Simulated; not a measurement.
Zn8Ga16O33 (charge −1): single-point calculation (part 1 of 2)

The run: single-point calculation of Zn8Ga16O33 (defect cell, 57 atoms in the cell, total charge −1). Method and program: DFT, r2SCAN, PAW, plane waves.

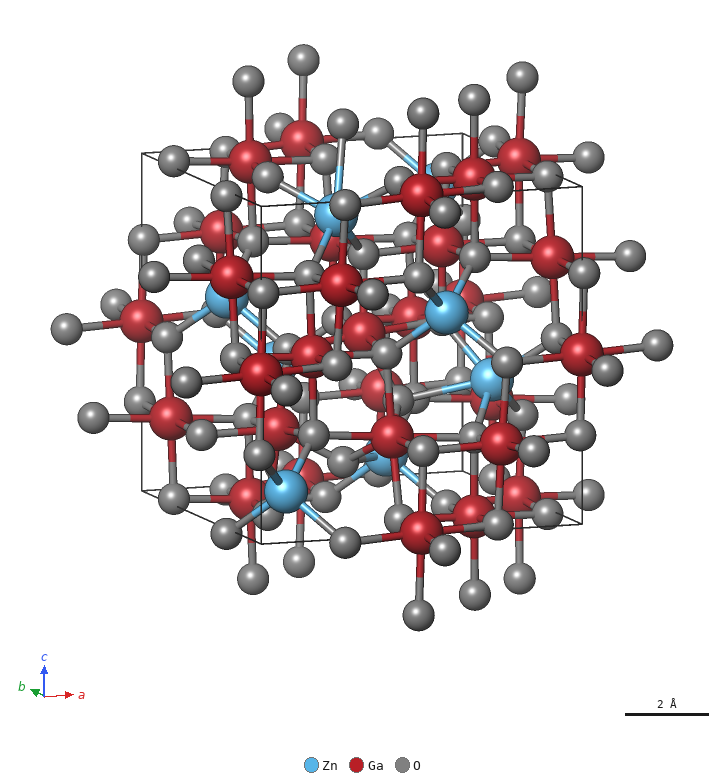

Figure 1. The structure as given in the input (ball-and-stick view of the cell of the calculation, seen slightly off an axis; bonded neighbours outside the cell are drawn too).

### Input
```yaml
crystal:
  lattice:
    - [8.340016, 0.000000, 0.000000]
    - [0.000000, 8.340016, 0.000000]
    - [0.000000, 0.000000, 8.340016]
  atoms:
    - { symbol: Zn, position: [0.860247, 0.378759, 0.377423] }
    - { symbol: Zn, position: [0.375051, 0.874784, 0.377080] }
    - { symbol: Zn, position: [0.375005, 0.379600, 0.892712] }
    - { symbol: Zn, position: [0.124032, 0.125869, 0.128591] }
    - { symbol: Zn, position: [0.876205, 0.878797, 0.875556] }
    - { symbol: Zn, position: [0.622595, 0.627876, 0.129552] }
    - { symbol: Zn, position: [0.624588, 0.125340, 0.629121] }
    - { symbol: Zn, position: [0.125911, 0.624202, 0.626937] }
    - { symbol: Ga, position: [0.498607, 0.997740, 0.004584] }
    - { symbol: Ga, position: [0.753198, 0.241079, 0.999969] }
    - { symbol: Ga, position: [0.747965, 0.997250, 0.253916] }
    - { symbol: Ga, position: [0.990134, 0.503204, 0.001600] }
    - { symbol: Ga, position: [0.244982, 0.750604, 0.999815] }
    - { symbol: Ga, position: [0.000267, 0.003587, 0.502272] }
    - { symbol: Ga, position: [0.504396, 0.497928, 0.515190], spin: 0.111 }
    - { symbol: Ga, position: [0.251527, 0.249647, 0.501600] }
    - { symbol: Ga, position: [0.237290, 0.499091, 0.248559], spin: 0.111 }
    - { symbol: Ga, position: [0.505624, 0.263314, 0.246815], spin: 0.111 }
    - { symbol: Ga, position: [0.752375, 0.750248, 0.507408] }
    - { symbol: Ga, position: [0.250203, 0.003981, 0.752302] }
    - { symbol: Ga, position: [0.750370, 0.502630, 0.761481] }
    - { symbol: Ga, position: [0.998799, 0.753838, 0.253370] }
    - { symbol: Ga, position: [0.002026, 0.254757, 0.750623] }
    - { symbol: Ga, position: [0.498790, 0.753967, 0.753264] }
    - { symbol: O, position: [0.509720, 0.013638, 0.243155] }
    - { symbol: O, position: [0.747926, 0.225851, 0.236112] }
    - { symbol: O, position: [0.516790, 0.226700, 0.006242] }
    - { symbol: O, position: [0.738742, 0.004816, 0.013748] }
    - { symbol: O, position: [0.005185, 0.512661, 0.242101] }
    - { symbol: O, position: [0.235562, 0.739601, 0.239797] }
    - { symbol: O, position: [0.004866, 0.744275, 0.016351] }
    - { symbol: O, position: [0.213594, 0.519490, 0.992009] }
    - { symbol: O, position: [0.012051, 0.014839, 0.740314] }
    - { symbol: O, position: [0.240101, 0.242744, 0.741726] }
    - { symbol: O, position: [0.011450, 0.242508, 0.512293] }
    - { symbol: O, position: [0.238494, 0.011685, 0.513875] }
    - { symbol: O, position: [0.260126, 0.259596, 0.266487] }
    - { symbol: O, position: [0.433754, 0.479928, 0.141903], spin: 0.111 }
    - { symbol: O, position: [0.485842, 0.258442, 0.494705], spin: 0.111 }
    - { symbol: O, position: [0.268560, 0.492481, 0.483807], spin: 0.111 }
    - { symbol: O, position: [0.510096, 0.513075, 0.747473] }
    - { symbol: O, position: [0.735970, 0.743813, 0.746838] }
    - { symbol: O, position: [0.512491, 0.738852, 0.515940], spin: 0.111 }
    - { symbol: O, position: [0.757587, 0.518395, 0.537150], spin: 0.111 }
    - { symbol: O, position: [0.761660, 0.764687, 0.267337] }
    - { symbol: O, position: [0.990230, 0.989702, 0.265720] }
    - { symbol: O, position: [0.991162, 0.764145, 0.492506] }
    - { symbol: O, position: [0.762161, 0.988910, 0.494490] }
    - { symbol: O, position: [0.762743, 0.260209, 0.764209] }
    - { symbol: O, position: [0.988229, 0.490302, 0.762982] }
    - { symbol: O, position: [0.988707, 0.260500, 0.989952] }
    - { symbol: O, position: [0.759525, 0.486556, 0.992626] }
    - { symbol: O, position: [0.259720, 0.764874, 0.760762] }
    - { symbol: O, position: [0.486724, 0.989959, 0.762288] }
    - { symbol: O, position: [0.485138, 0.766007, 0.990060] }
    - { symbol: O, position: [0.257844, 0.989476, 0.990495] }
    - { symbol: O, position: [0.604208, 0.474188, 0.315109], spin: 0.111 }
  symmetry: { detect: false }
kpoints:
  mp_grid: { grid: [1, 1, 1], shift: [0.25, 0.25, 0.25] }
hamiltonian:
  xc: r2scan
total_charge: -1
magnetization:
  spin_polarized: true
scf:
  occupations: { method: fermi_dirac, width: 0.01 }
output:
  forces: true
  eigenvalues: true
  populations: true
  charged_corrections: { epsilon: 10.4 }
  eigenstates: { kpoints: [[0.25, 0.25, 0.25]], e_range: [-6.0, 6.0], localisation: true }
  write_density: true
  write_potential: true
  elf: true
  volumetric_format: npy
```

Machine: 8 threads of Intel Xeon, 16 GiB of memory available, shared host.

Launch command:
```bash
dft run in.yaml --threads 8 --pin off --max-ram 15200MiB --runs-dir r --events-out ev --progress --plain
```

### The program's output
```
Pseudopotentials: kind: paw
Functional definition: r2SCAN
  parameter k0 = 0.174
  parameter k1 = 0.065
  parameter a1 = 4.9479
  exchange = r2scan_x(k0 = k0, k1 = k1, a1 = a1)
  correlation = r2scan_c
Crystal: 57 atoms, lattice volume = 580.097 Å³
Basis set: ecut = 500 eV, 14771 PW (Γ), exchange–correlation on 256×256×256 points (64 copies of the dense FFT grid, shifted against one another)
Bands: 309, of which v1, the nominal top of the filled ones, is band 252 counted from 1 (251 counted from 0)
Symmetry: 1 space group operations
k-points: 1
Non-local potential: Zn, projectors of the file, l = 0: 2, l = 1: 2, l = 2: 3, l = 3: 1
Non-local potential: Ga, projectors of the file, l = 0: 2, l = 1: 2, l = 2: 3, l = 3: 1
Non-local potential: O, projectors of the file, l = 0: 2, l = 1: 2, l = 2: 1
PAW form: soft (Blöchl's): semilocal exchange-correlation on the pseudo side does not see the compensation charge
PAW frozen core: Zn, regenerated for the run's functional (the file was generated under x = pbe(κ = 0.804, μ = 0.2195149727645171), c = pbe(β = 0.06672455060314922))
PAW frozen core: Ga, regenerated for the run's functional (the file was generated under x = pbe(κ = 0.804, μ = 0.2195149727645171), c = pbe(β = 0.06672455060314922))
PAW frozen core: O, regenerated for the run's functional (the file was generated under x = pbe(κ = 0.804, μ = 0.2195149727645171), c = pbe(β = 0.06672455060314922))
PAW one-centre angular grid: Zn, 590 points (default); XC on 261 of its mesh's 2673 points in the sphere
PAW one-centre angular grid: Ga, 590 points (default); XC on 160 Gauss nodes
PAW one-centre angular grid: O, 302 points (default); XC on 160 Gauss nodes
Initial density: superposition of atomic densities (chi_scale 0.1, normalization cell, long waves kept (reshape's long-wave potential 0.17 eV rms))
Starting moments: Σ|m| = 0.999 μB on 9 of 57 sites
Initial wavefunctions: pseudopotential atomic-orbital guess
Functional: x = r2scan, c = r2scan; τ floored in thin density (d = 2e-4 eV/Å³)
SCF iter   1: F=—  HF=-106033.638971 eV  |F-HF|=—  |Δ(HF+E_count)|=         —  Δρ=5.97e-2 (↑5.65e-2 ↓5.97e-2)  dr2=3.74e1  dr2_τ=8.19e-1  dr2_m=5.63e-1  M=1.000 μB ∫|m|=1.110 μB  β_m=0.30  ethr=3.10e-3  ⟨swp⟩=6.0  Hψ=2020  notcnv=0  defer=50
preconditioner: auto → Resta (q_TF=auto, 2.664 Å⁻¹)  ε∞=4.4  [insulator: Δε(μ)=0.188 eV  Ē_g=18.741 eV  σ=0.010 eV  W_gap=1.00  n_scr=178 (ndim 8)  ℏωp=34.6 eV  f_vac=0.000  D(μ)=0.02/eV (n_scr^D=0)  ε∞_Penn≈4.4]
spin=Collinear: Resta preconditioning applied to the charge; magnetization (m = ρ↑ − ρ↓) channel mixes plain (no charge-response kernel on spin).
SCF iter   2: F=—  HF=-106028.707196 eV  |F-HF|=—  |Δ(HF+E_count)|=    4.93e0  Δρ=3.88e-2 (↑3.67e-2 ↓3.88e-2)  dr2=1.57e1  dr2_τ=7.28e-2  dr2_m=3.25e-1  M=1.000 μB ∫|m|=1.124 μB  β_m=0.30  ethr=3.10e-3  ⟨swp⟩=2.0  Hψ=998  notcnv=0  defer=106  κ⁻¹=1.0e0(r=1)
SCF iter   3: F=—  HF=-106026.429193 eV  |F-HF|=—  |Δ(HF+E_count)|=    2.28e0  Δρ=1.22e-2 (↑1.16e-2 ↓1.22e-2)  dr2=1.18e0  dr2_τ=4.27e-2  dr2_m=1.80e-1  M=1.000 μB ∫|m|=1.137 μB  β_m=0.30  ethr=3.10e-3  ⟨swp⟩=3.0  Hψ=1224  notcnv=0  defer=106  κ⁻¹=8.0e-3(r=2)
SCF iter   4: F=—  HF=-106026.183985 eV  |F-HF|=—  |Δ(HF+E_count)|=   2.45e-1  Δρ=5.69e-3 (↑5.41e-3 ↓5.69e-3)  dr2=1.61e-1  dr2_τ=5.79e-3  dr2_m=1.07e-1  M=1.000 μB ∫|m|=1.148 μB  β_m=0.30  ethr=2.35e-4  ⟨swp⟩=2.5  Hψ=1061  notcnv=0  defer=106  κ⁻¹=1.5e-3(r=3)
SCF iter   5: F=—  HF=-106026.288660 eV  |F-HF|=—  |Δ(HF+E_count)|=   1.05e-1  Δρ=4.63e-3 (↑4.63e-3 ↓4.38e-3)  dr2=7.37e-2  dr2_τ=1.74e-3  dr2_m=6.31e-2  M=1.000 μB ∫|m|=1.159 μB  β_m=0.30  ethr=3.20e-5  ⟨swp⟩=2.0  Hψ=961  notcnv=0  defer=106  κ⁻¹=8.3e-4(r=4)
SCF iter   6: F=—  HF=-106026.330559 eV  |F-HF|=—  |Δ(HF+E_count)|=   4.19e-2  Δρ=3.29e-3 (↑3.29e-3 ↓3.17e-3)  dr2=3.26e-2  dr2_τ=9.71e-4  dr2_m=3.76e-2  M=1.000 μB ∫|m|=1.168 μB  β_m=0.30  ethr=1.47e-5  ⟨swp⟩=2.5  Hψ=1162  notcnv=0  defer=106  κ⁻¹=6.6e-5(r=5)
SCF iter   7: F=—  HF=-106026.347181 eV  |F-HF|=—  |Δ(HF+E_count)|=   1.66e-2  Δρ=2.13e-3 (↑2.13e-3 ↓2.01e-3)  dr2=1.02e-3  dr2_τ=5.19e-4  dr2_m=2.23e-2  M=1.000 μB ∫|m|=1.175 μB  β_m=1.20  ethr=6.48e-6  ⟨swp⟩=2.0  Hψ=1016  notcnv=0  defer=106
Mixer restart at iter 7: flushing history
spin-set hold released at iteration 7 (site moments contracting): the magnetisation degrees of freedom join the quasi-Newton model from the next iteration; the mixer history was flushed
SCF iter   8: F=—  HF=-106026.357145 eV  |F-HF|=—  |Δ(HF+E_count)|=   9.96e-3  Δρ=3.73e-4 (↑2.79e-4 ↓3.73e-4)  dr2=6.17e-4  dr2_τ=9.44e-5  dr2_m=3.23e-4  M=1.000 μB ∫|m|=1.204 μB  β_m=1.20  ethr=2.03e-7  ⟨swp⟩=3.0  Hψ=1520  notcnv=0  defer=106  κ⁻¹=1.0e0(r=1)
SCF iter   9: F=—  HF=-106026.362095 eV  |F-HF|=—  |Δ(HF+E_count)|=   4.95e-3  Δρ=1.84e-4 (↑1.72e-4 ↓1.84e-4)  dr2=3.55e-4  dr2_τ=5.81e-6  dr2_m=2.90e-5  M=1.000 μB ∫|m|=1.209 μB  β_m=1.20  ethr=1.23e-7  ⟨swp⟩=2.0  Hψ=1119  notcnv=0  defer=106  κ⁻¹=1.8e-2(r=2)
SCF iter  10: F=—  HF=-106026.365492 eV  |F-HF|=—  |Δ(HF+E_count)|=   3.40e-3  Δρ=1.13e-4 (↑1.13e-4 ↓1.11e-4)  dr2=1.72e-4  dr2_τ=2.00e-6  dr2_m=1.62e-6  M=1.000 μB ∫|m|=1.212 μB  β_m=1.20  ethr=7.06e-8  ⟨swp⟩=2.5  Hψ=1018  notcnv=0  defer=106  κ⁻¹=2.6e-3(r=3)
SCF iter  11: F=—  HF=-106026.367943 eV  |F-HF|=—  |Δ(HF+E_count)|=   2.45e-3  Δρ=5.66e-5 (↑5.66e-5 ↓5.54e-5)  dr2=5.33e-5  dr2_τ=4.19e-7  dr2_m=3.97e-7  M=1.000 μB ∫|m|=1.216 μB  β_m=1.20  ethr=3.43e-8  ⟨swp⟩=3.0  Hψ=1021  notcnv=0  defer=106  κ⁻¹=4.8e-4(r=4)
SCF iter  12: F=—  HF=-106026.369317 eV  |F-HF|=—  |Δ(HF+E_count)|=   1.37e-3  Δρ=2.74e-5 (↑2.72e-5 ↓2.74e-5)  dr2=1.52e-5  dr2_τ=1.14e-7  dr2_m=1.29e-7  M=1.000 μB ∫|m|=1.218 μB  β_m=1.20  ethr=1.06e-8  ⟨swp⟩=2.5  Hψ=1017  notcnv=0  defer=106  κ⁻¹=2.2e-4(r=5)
SCF iter  13: F=—  HF=-106026.369282 eV  |F-HF|=—  |Δ(HF+E_count)|=   3.46e-5  Δρ=1.46e-5 (↑1.37e-5 ↓1.46e-5)  dr2=2.79e-6  dr2_τ=3.33e-8  dr2_m=3.74e-8  M=1.000 μB ∫|m|=1.219 μB  β_m=1.20  ethr=3.02e-9  ⟨swp⟩=2.0  Hψ=1012  notcnv=0  defer=106  κ⁻¹=6.5e-5(r=6)
SCF iter  14: F=—  HF=-106026.369304 eV  |F-HF|=—  |Δ(HF+E_count)|=   2.21e-5  Δρ=8.39e-6 (↑7.64e-6 ↓8.39e-6)  dr2=5.35e-7  dr2_τ=9.50e-9  dr2_m=2.68e-8  M=1.000 μB ∫|m|=1.219 μB  β_m=1.20  ethr=5.55e-10  ⟨swp⟩=2.5  Hψ=1016  notcnv=0  defer=106  κ⁻¹=1.3e-5(r=7)
SCF iter  15: F=—  HF=-106026.369308 eV  |F-HF|=—  |Δ(HF+E_count)|=   4.01e-6  Δρ=6.20e-6 (↑5.90e-6 ↓6.20e-6)  dr2=3.17e-7  dr2_τ=2.42e-9  dr2_m=4.20e-9  M=1.000 μB ∫|m|=1.219 μB  β_m=1.20  ethr=1.06e-10  ⟨swp⟩=2.0  Hψ=1015  notcnv=0  defer=106  κ⁻¹=2.6e-6(r=8)
SCF iter  16: F=—  HF=-106026.369311 eV  |F-HF|=—  |Δ(HF+E_count)|=   2.73e-6  Δρ=3.12e-6 (↑3.03e-6 ↓3.12e-6)  dr2=1.07e-7  dr2_τ=1.23e-9  dr2_m=2.67e-9  M=1.000 μB ∫|m|=1.218 μB  β_m=1.20  ethr=6.31e-11  ⟨swp⟩=2.5  Hψ=1016  notcnv=0  defer=106  κ⁻¹=5.3e-5(r=8)
SCF iter  17: F=-106026.369311 eV  HF=-106026.369311 eV  |F-HF|=5.60e-9  |Δ(HF+E_count)|=   3.06e-7  Δρ=1.06e-6 (↑9.85e-7 ↓1.06e-6)  dr2=1.83e-8  dr2_τ=1.58e-10  dr2_m=1.59e-10  M=1.000 μB ∫|m|=1.218 μB  ethr=1.99e-11  ⟨swp⟩=15.0  Hψ=4766  notcnv=0
SCF 1 converged in 17 iterations: F = -106026.369311 eV  dr2 = 1.83e-8
  greatest PAW one-centre occupation: 0.997 electrons in one spin orbital (limit 2), on the Ga atom at site 20 (counted from 0), in its partial waves of l = 2
```

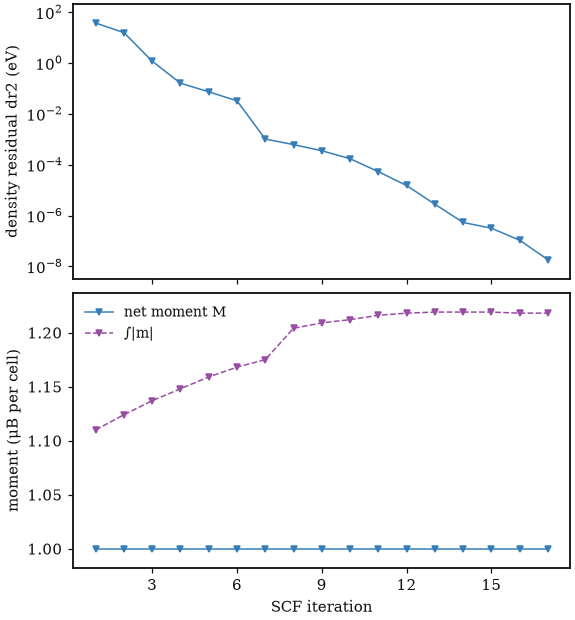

Figure 2. Convergence of the self-consistent field: density residual dr2 and magnetic moment against the SCF iteration. The residual falls at every step. The net moment stays at 1.0 μB per cell.

```
this state was not tested for a lower state beside it, because the mixer in use, unlike msr1, does not test its closes by its own steps (another_mixer; see scf.mixing.algorithm and scf.lower_state_search)
NSCF: frozen V_eff on 1 k-points
SCF converged after 17 iterations
Magnetization: 1.0000 μB (252.0000 up, 251.0000 down)
Absolute magnetization: 1.2203 μB (∫|ρ↑−ρ↓|, with the PAW one-centre terms)
Spin contamination: 0.0085 ħ² per cell (⟨S²⟩ above its minimum at these occupations)
Per-site moments (μB) at R_I (Å): [(0.0049466428133390005, 0.8108357312920073), (-4.120244529060062e-5, 0.8093899423689728), (0.00560313323686116, 0.8103437865266939), (-7.283855868007691e-5, 0.8086344158452733), (0.00039702212134007305, 0.7985093738860859), (0.0045770739951999555, 0.8216455677957025), (-3.881153605640099e-5, 0.8070629052663859), (-7.237381081458182e-5, 0.8096948142466907), (-7.51
Free energy (F): -106026.369311 eV
Harris-Foulkes:  -106026.369311 eV  (|F-HF|=5.60e-9)
Internal energy: -106026.369311 eV  (E = F + TS)
E sigma→0 (E₀):  -106026.369311 eV
Fermi energy:    10.246652 eV
```

Cost: the r2SCAN single point behind this (57 atoms in its input) took 49 s (wall time) on 8 threads of Intel Xeon Platinum 8488C. The machine was shared, so the time is rough. The program was a development build.
